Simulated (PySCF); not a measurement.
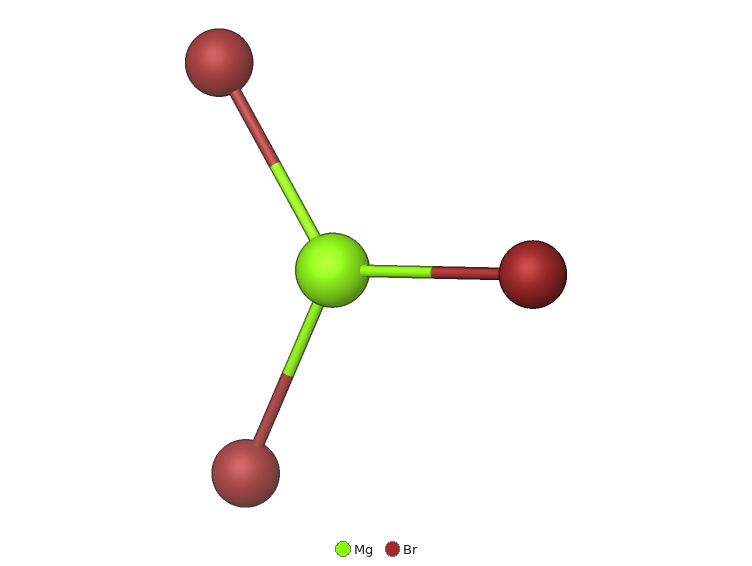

A ball-and-stick model of a molecule. Every bond is drawn as one stick, whatever its order.

Charge −1, singlet. The computed structure is the end point of a PBE0/def2-SVPD optimisation.

Question: Count the atoms of each element.

Answer: MgBr3(-), 4 atoms: 1 magnesium and 3 bromine.

Question: Which point group does it belong to?

Answer: D3h.

Question: Count the bonded pairs by element.

Answer: 3 Br–Mg. Sticks follow a distance rule.

Question: How many atoms are distinct by symmetry?

Answer: 2: 1 Mg, 3 Br.

Timing: the calculation behind this (4 atoms in its input) needed 35 s (wall time) on 4 threads (processor not recorded).
